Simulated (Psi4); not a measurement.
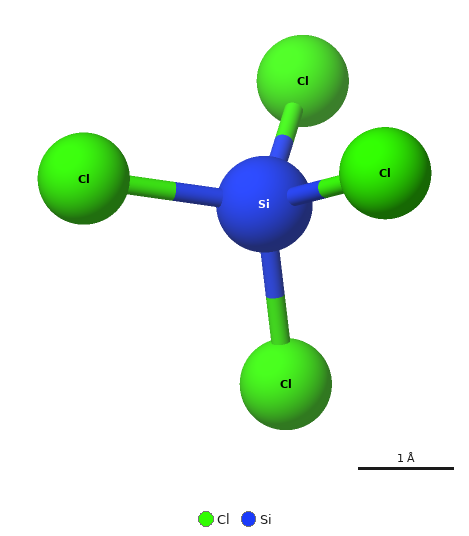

Fig. 1: The structure as given in the input (ball-and-stick view, seen at a tilt). Bond lengths as drawn: Cl–Si 2.02 Å.

Single-point calculation of SiCl$_{4}$

The run: single-point calculation of SiCl$_{4}$, SMILES Cl[Si](Cl)(Cl)Cl. Method and program: r2SCAN/6-311+G**, RKS (Psi4 1.11).

The geometry comes from this level: PBE0-D4/def2-TZVP.

## The input (job.py)
```python
import psi4

psi4.set_memory(1600000000)
psi4.set_num_threads(1)
psi4.set_output_file('cl4si.out', False)

mol = psi4.geometry("""
Cl    -0.962600    -0.087600     1.762300
Si     0.010000    -0.014700    -0.008300
Cl     1.655400    -1.185900     0.078100
Cl    -1.212100    -0.676900    -1.476100
Cl     0.559300     1.891400    -0.397500
symmetry c1
""")

psi4.set_options({
    'basis': '6-311+G**',
    'scf_type': 'df',
    'basis_guess': True,
})

result, w = psi4.energy("R2SCAN", return_wfn=True)
print('E =', round(result, 9))
```

Launched with:
```bash
python job.py
```

## Output
```
Psi4 1.11 release

  //>>>>>>>>>>>>>>>>>>>>>>>>>>>>>>>>>>>//
  //       Guess SCF, 3-21g Basis      //
  //<<<<<<<<<<<<<<<<<<<<<<<<<<<<<<<<<<<//

   => Loading Basis Set <=

    Name: 3-21G
    Role: ORBITAL
    Keyword: BASIS

         ---------------------------------------------------------
                           SCF Castup computation
         ---------------------------------------------------------
                                   SCF
                              RKS Reference
                        1 Threads,   1525 MiB Core
         ---------------------------------------------------------

  ==> Geometry <==

    Molecular point group: c1
    Full point group: C1

    Geometry (in Angstrom), charge = 0, multiplicity = 1:

       Center              X                  Y                   Z               Mass
    ------------   -----------------  -----------------  -----------------  -----------------
         CL          -0.972600000000    -0.072858333791     1.770600000000    34.968852682000
         SI          -0.000000000000     0.000041666209     0.000000000000    27.976926534650
         CL           1.645400000000    -1.171158333791     0.086400000000    34.968852682000
         CL          -1.222100000000    -0.662158333791    -1.467800000000    34.968852682000
         CL           0.549300000000     1.906141666209    -0.389200000000    34.968852682000

  Running in c1 symmetry.

  Rotational constants: A =      0.04424  B =      0.04424  C =      0.04424 [cm^-1]
  Rotational constants: A =   1326.27507  B =   1326.24650  C =   1326.21067 [MHz]
  Nuclear repulsion =  527.177977359409056

  Charge       = 0
  Multiplicity = 1
  Electrons    = 82
  Nalpha       = 41
  Nbeta        = 41

  ==> Algorithm <==

  SCF Algorithm Type is DF.
  DIIS enabled.
  MOM disabled.
  Fractional occupation disabled.
  Guess Type is SAD.
  Energy threshold   = 1.00e-06
  Density threshold  = 1.00e-06
  Integral threshold = 1.00e-12

  ==> Primary Basis <==

  Basis Set: 3-21G
    Blend: 3-21G
    Number of shells: 35
    Number of basis functions: 65
    Number of Cartesian functions: 65
    Spherical Harmonics?: false
    Max angular momentum: 1

  ==> DFT Potential <==

   => LibXC <=

    Version 7.1.2

   => Composite Functional: R2SCAN <=

    r2SCAN Meta-GGA XC Functional  (0.1021/acs.jpclett.0c02405)

    Deriv               =              1
    GGA                 =           TRUE
    Meta                =           TRUE

    Exchange Hybrid     =          FALSE
    MP2 Hybrid          =          FALSE

   => Exchange Functionals <=

    1.0000   XC_MGGA_X_R2SCAN

   => Correlation Functionals <=

    1.0000   XC_MGGA_C_R2SCAN

   => LibXC Density Thresholds  <==

    XC_MGGA_C_R2SCAN:  1.00E-15
    XC_MGGA_X_R2SCAN:  1.00E-11

   => Molecular Quadrature <=

    Radial Scheme          =       TREUTLER
    Pruning Scheme         =           NONE
    Nuclear Scheme         =       TREUTLER

    Blocking Scheme        =         OCTREE
    BS radius alpha        =              1
    Pruning alpha          =              1
    Radial Points          =             75
    Spherical Points       =            302
    Total Points           =         103842
    Total Blocks           =            853
    Max Points             =            256
    Max Functions          =             53
    Weights Tolerance      =       1.00E-15

   => Loading Basis Set <=

    Name: (3-21G AUX)
    Role: JKFIT
    Keyword: DF_BASIS_SCF

  ==> Integral Setup <==

  DFHelper Memory: AOs need 0.028 GiB; user supplied 0.798 GiB.
  SCF_SUBTYPE=INCORE selected. In-core MEM_DF algorithm will be used.
  Using in-core AOs.

  ==> MemDFJK: Density-Fitted J/K Matrices <==

    J tasked:                   Yes
    K tasked:                    No
    wK tasked:                   No
    Memory [MiB]:               816
    Algorithm:                 Core
    Schwarz Cutoff:           1E-12
    Mask sparsity (%):       8.8047
    Fitting Condition:        1E-10

   => Auxiliary Basis Set <=

  Basis Set: (3-21G AUX)
    Blend: DEF2-UNIVERSAL-JKFIT
    Number of shells: 190
    Number of basis functions: 775
    Number of Cartesian functions: 775
    Spherical Harmonics?: false
    Max angular momentum: 4

  Cached 100.0% of DFT collocation blocks in 0.320 [GiB].

  Minimum eigenvalue in the overlap matrix is 9.4803822570E-03.
  Reciprocal condition number of the overlap matrix is 2.5931835523E-03.
    Using symmetric orthogonalization.

  ==> Pre-Iterations <==

  SCF Guess: Superposition of Atomic Densities via on-the-fly atomic UHF (no occupation information).

   -------------------------
    Irrep   Nso     Nmo
   -------------------------
     A         65      65
   -------------------------
    Total      65      65
   -------------------------

  ==> Iterations <==

                           Total Energy        Delta E     RMS |[F,P]|

   @DF-RKS iter SAD: -2120.17903431345940   -2.12018e+03   0.00000e+00
   @DF-RKS iter   1: -2119.69754530156069    4.81489e-01   5.27497e-03 ADIIS/DIIS
   @DF-RKS iter   2: -2119.66564440210823    3.19009e-02   6.25471e-03 ADIIS/DIIS
   @DF-RKS iter   3: -2119.76454977638514   -9.89054e-02   6.24706e-04 ADIIS/DIIS
   @DF-RKS iter   4: -2119.76571159729428   -1.16182e-03   6.19105e-05 DIIS
   @DF-RKS iter   5: -2119.76572508666322   -1.34894e-05   1.97999e-06 DIIS
   @DF-RKS iter   6: -2119.76572509823609   -1.15729e-08   1.25025e-07 DIIS
  Energy and wave function converged.

  ==> Post-Iterations <==

   Electrons on quadrature grid:
      Ntotal   =   82.0000149633 ; deviation = 1.496e-05

    Orbital Energies [Eh]
    ---------------------

    Doubly Occupied:

       1A   -100.531286     2A   -100.531012     3A   -100.530994
       4A   -100.530980     5A    -65.542204     6A     -9.352813
       7A     -9.351734     8A     -9.351716     9A     -9.351706
      10A     -7.105919    11A     -7.105898    12A     -7.105884
      13A     -7.105649    14A     -7.095945    15A     -7.095942
      16A     -7.095933    17A     -7.095922    18A     -7.095920
      19A     -7.095913    20A     -7.095563    21A     -7.095555
      22A     -5.363837    23A     -3.705231    24A     -3.705229
      25A     -3.705225    26A     -0.913670    27A     -0.850230
      28A     -0.850216    29A     -0.850212    30A     -0.552230
      31A     -0.458967    32A     -0.458960    33A     -0.458957
      34A     -0.370125    35A     -0.370118    36A     -0.362831
      37A     -0.362829    38A     -0.362824    39A     -0.335500
      40A     -0.335497    41A     -0.335492

    Virtual:

      42A     -0.085118    43A     -0.014031    44A     -0.014027
      45A     -0.014006    46A      0.222854    47A      0.262093
      48A      0.262100    49A      0.262106    50A      0.497273
      51A      0.497294    52A      0.515710    53A      0.515715
      54A      0.515716    55A      0.535244    56A      0.647555
      57A      0.647569    58A      0.647573    59A      0.678525
      60A      0.678542    61A      0.678553    62A      0.731347
      63A      0.731352    64A      0.731361    65A      0.960041

    Final Occupation by Irrep:
              A
    DOCC [    41 ]
    NA   [    41 ]
    NB   [    41 ]

  @DF-RKS Final Energy: -2119.76572509823609

   => Energetics <=

    Nuclear Repulsion Energy =            527.1779773594090557
    One-Electron Energy =               -3979.3516225962302997
    Two-Electron Energy =                1465.9714855024169538
    DFT Exchange-Correlation Energy =    -133.5635653638318558
    Empirical Dispersion Energy =           0.0000000000000000
    VV10 Nonlocal Energy =                  0.0000000000000000
    Total Energy =                      -2119.7657250982360893

Computation Completed

  //>>>>>>>>>>>>>>>>>>>>>>>>>>>>>>>>>>>//
  //               R2SCAN              //
  //<<<<<<<<<<<<<<<<<<<<<<<<<<<<<<<<<<<//

   => Loading Basis Set <=

    Name: 6-311+G**
    Role: ORBITAL
    Keyword: BASIS

         ---------------------------------------------------------
                                   SCF
                              RKS Reference
                        1 Threads,   1525 MiB Core
         ---------------------------------------------------------

  ==> Geometry <==

    Molecular point group: c1
    Full point group: C1

    Geometry (in Angstrom), charge = 0, multiplicity = 1:

       Center              X                  Y                   Z               Mass
    ------------   -----------------  -----------------  -----------------  -----------------
         CL          -0.972600000000    -0.072858333791     1.770600000000    34.968852682000
         SI          -0.000000000000     0.000041666209     0.000000000000    27.976926534650
         CL           1.645400000000    -1.171158333791     0.086400000000    34.968852682000
         CL          -1.222100000000    -0.662158333791    -1.467800000000    34.968852682000
         CL           0.549300000000     1.906141666209    -0.389200000000    34.968852682000

  Running in c1 symmetry.

  Rotational constants: A =      0.04424  B =      0.04424  C =      0.04424 [cm^-1]
  Rotational constants: A =   1326.27507  B =   1326.24650  C =   1326.21067 [MHz]
  Nuclear repulsion =  527.177977359409056

  Charge       = 0
  Multiplicity = 1
  Electrons    = 82
  Nalpha       = 41
  Nbeta        = 41

  ==> Algorithm <==

  SCF Algorithm Type is DF.
  DIIS enabled.
  MOM disabled.
  Fractional occupation disabled.
  Guess Type is SAD.
  Energy threshold   = 1.00e-06
  Density threshold  = 1.00e-06
  Integral threshold = 1.00e-12

  ==> Primary Basis <==

  Basis Set: 6-311+G**
    Blend: 6-311+G**
    Number of shells: 70
    Number of basis functions: 150
    Number of Cartesian functions: 155
    Spherical Harmonics?: true
    Max angular momentum: 2

  ==> DFT Potential <==

   => LibXC <=

    Version 7.1.2

   => Composite Functional: R2SCAN <=

    r2SCAN Meta-GGA XC Functional  (0.1021/acs.jpclett.0c02405)

    Deriv               =              1
    GGA                 =           TRUE
    Meta                =           TRUE

    Exchange Hybrid     =          FALSE
    MP2 Hybrid          =          FALSE

   => Exchange Functionals <=

    1.0000   XC_MGGA_X_R2SCAN

   => Correlation Functionals <=

    1.0000   XC_MGGA_C_R2SCAN

   => LibXC Density Thresholds  <==

    XC_MGGA_C_R2SCAN:  1.00E-15
    XC_MGGA_X_R2SCAN:  1.00E-11

   => Molecular Quadrature <=

    Radial Scheme          =       TREUTLER
    Pruning Scheme         =           NONE
    Nuclear Scheme         =       TREUTLER

    Blocking Scheme        =         OCTREE
    BS radius alpha        =              1
    Pruning alpha          =              1
    Radial Points          =             75
    Spherical Points       =            302
    Total Points           =         108709
    Total Blocks           =            939
    Max Points             =            255
    Max Functions          =            123
    Weights Tolerance      =       1.00E-15

   => Loading Basis Set <=

    Name: (6-311+G** AUX)
    Role: JKFIT
    Keyword: DF_BASIS_SCF

  Computing basis projection from 3-21G to 6-311+G**

  ==> Integral Setup <==

  DFHelper Memory: AOs need 0.120 GiB; user supplied 0.373 GiB.
  SCF_SUBTYPE=INCORE selected. In-core MEM_DF algorithm will be used.
  Using in-core AOs.

  ==> MemDFJK: Density-Fitted J/K Matrices <==

    J tasked:                   Yes
    K tasked:                    No
    wK tasked:                   No
    Memory [MiB]:               382
    Algorithm:                 Core
    Schwarz Cutoff:           1E-12
    Mask sparsity (%):       9.1378
    Fitting Condition:        1E-10

   => Auxiliary Basis Set <=

  Basis Set: (6-311+G** AUX)
    Blend: HEAVY-AUG-CC-PVTZ-JKFIT
    Number of shells: 210
    Number of basis functions: 730
    Number of Cartesian functions: 900
    Spherical Harmonics?: true
    Max angular momentum: 4

  Cached 100.0% of DFT collocation blocks in 0.744 [GiB].

  Minimum eigenvalue in the overlap matrix is 9.2105460153E-04.
  Reciprocal condition number of the overlap matrix is 1.1550991159E-04.
    Using symmetric orthogonalization.

  ==> Pre-Iterations <==

  SCF Guess: Orbitals guess was supplied from a previous computation.

   -------------------------
    Irrep   Nso     Nmo
   -------------------------
     A        150     150
   -------------------------
    Total     150     150
   -------------------------

  ==> Iterations <==

                           Total Energy        Delta E     RMS |[F,P]|

   @DF-RKS iter   0: -2129.09213523707103   -2.12909e+03   8.29172e-02
   @DF-RKS iter   1: -2130.31213997189252   -1.22000e+00   2.90141e-03 ADIIS/DIIS
   @DF-RKS iter   2: -2130.20822348816137    1.03916e-01   3.82415e-03 ADIIS/DIIS
   @DF-RKS iter   3: -2130.39192826471390   -1.83705e-01   3.82902e-04 ADIIS/DIIS
   @DF-RKS iter   4: -2130.39342138554412   -1.49312e-03   8.96914e-05 DIIS
   @DF-RKS iter   5: -2130.39348566023409   -6.42747e-05   1.01698e-05 DIIS
   @DF-RKS iter   6: -2130.39348639793798   -7.37704e-07   2.06481e-06 DIIS
   @DF-RKS iter   7: -2130.39348642605455   -2.81166e-08   1.48550e-07 DIIS
  Energy and wave function converged.

  ==> Post-Iterations <==

   Electrons on quadrature grid:
      Ntotal   =   82.0000067460 ; deviation = 6.746e-06

    Orbital Energies [Eh]
    ---------------------

    Doubly Occupied:

       1A   -101.244803     2A   -101.244781     3A   -101.244781
       4A   -101.244773     5A    -65.970832     6A     -9.404700
       7A     -9.404680     8A     -9.404674     9A     -9.404669
      10A     -7.149344    11A     -7.149322    12A     -7.149316
      13A     -7.149308    14A     -7.142160    15A     -7.142156
      16A     -7.142147    17A     -7.142143    18A     -7.142139
      19A     -7.142133    20A     -7.142132    21A     -7.142128
      22A     -5.345683    23A     -3.687808    24A     -3.687806
      25A     -3.687800    26A     -0.870588    27A     -0.820638
      28A     -0.820625    29A     -0.820623    30A     -0.533193
      31A     -0.436083    32A     -0.436074    33A     -0.436071
      34A     -0.357515    35A     -0.357509    36A     -0.349551
      37A     -0.349549    38A     -0.349546    39A     -0.317607
      40A     -0.317605    41A     -0.317600

    Virtual:

      42A     -0.058506    43A     -0.007649    44A     -0.007647
      45A     -0.007629    46A      0.010015    47A      0.048154
      48A      0.048163    49A      0.048165    50A      0.092249
      51A      0.092256    52A      0.092258    53A      0.098207
      54A      0.098218    55A      0.110273    56A      0.140468
      57A      0.140471    58A      0.140480    59A      0.148674
      60A      0.148686    61A      0.148692    62A      0.165190
      63A      0.179038    64A      0.179041    65A      0.179048
      66A      0.237513    67A      0.237514    68A      0.237524
      69A      0.343215    70A      0.343223    71A      0.390495
      72A      0.390504    73A      0.390512    74A      0.422829
      75A      0.491180    76A      0.491185    77A      0.497895
      78A      0.497900    79A      0.497903    80A      0.515699
      81A      0.515706    82A      0.515714    83A      0.561832
      84A      0.649151    85A      0.649156    86A      0.649174
      87A      0.794559    88A      0.794563    89A      0.794568
      90A      0.798293    91A      0.798295    92A      0.798300
      93A      0.808025    94A      0.808030    95A      0.812396
      96A      0.812400    97A      0.812415    98A      0.861991
      99A      0.861999   100A      0.862005   101A      0.919830
     102A      0.986464   103A      0.986467   104A      1.037542
     105A      1.037553   106A      1.037576   107A      1.231216
     108A      1.231224   109A      1.231246   110A      1.234800
     111A      1.445773   112A      1.445789   113A      1.445805
     114A      2.277482   115A      2.277496   116A      2.277521
     117A      2.307466   118A      2.307486   119A      2.342686
     120A      2.342707   121A      2.342716   122A      2.418387
     123A      2.448458   124A      2.448482   125A      2.448497
     126A      5.449710   127A      9.697025   128A      9.697027
     129A      9.697033   130A      9.794901   131A     11.270047
     132A     11.270053   133A     11.270057   134A     26.088853
     135A     26.088863   136A     26.088971   137A     26.130038
     138A     26.130061   139A     26.258820   140A     26.258896
     141A     26.258970   142A     26.498890   143A     26.498926
     144A     26.498984   145A     26.608892   146A    141.097363
     147A    215.968058   148A    215.968066   149A    215.968076
     150A    216.087548

    Final Occupation by Irrep:
              A
    DOCC [    41 ]
    NA   [    41 ]
    NB   [    41 ]

  @DF-RKS Final Energy: -2130.39348642605455

   => Energetics <=

    Nuclear Repulsion Energy =            527.1779773594090557
    One-Electron Energy =               -3993.1278606744413082
    Two-Electron Energy =                1469.4760026776471022
    DFT Exchange-Correlation Energy =    -133.9196057886692302
    Empirical Dispersion Energy =           0.0000000000000000
    VV10 Nonlocal Energy =                  0.0000000000000000
    Total Energy =                      -2130.3934864260545510

Computation Completed

Properties will be evaluated at   0.000000,   0.000000,   0.000000 [a0]

Properties computed using the SCF density matrix

 Multipole Moments:

 ------------------------------------------------------------------------------------
     Multipole            Electronic (a.u.)      Nuclear  (a.u.)        Total (a.u.)
 ------------------------------------------------------------------------------------

 L = 1.  Multiply by 2.5417464519 to convert [e a0] to [Debye]
 Dipole X            :          0.0000333           -0.0000000            0.0000333
 Dipole Y            :          0.0001832            0.0000314            0.0002146
 Dipole Z            :         -0.0000303            0.0000000           -0.0000303
 Magnitude           :                                                    0.0002193

 ------------------------------------------------------------------------------------

	total time  =         37 seconds =       0.62 minutes
```

## Standard output
```
E = -2130.393486426
```

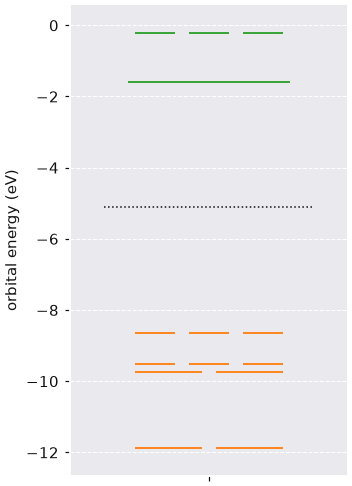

Fig. 2: Orbital energies near the frontier; the dotted line parts filled from empty levels, and levels within 0.02 eV of each other stand side by side. Highest filled −8.64 eV, lowest empty −1.59 eV, 7.05 eV apart.

## Results in brief

- outcome: converged
- total energy: −2130.393486 hartree
- basis functions: 150
- HOMO: −8.64 eV
- LUMO: −1.59 eV
- dipole moment: 0.00 D
- hardware: 1 thread of AMD EPYC (Zen 3), 64 GiB of memory available, shared host
- wall time: 41 s
- peak memory: 1.1 GiB
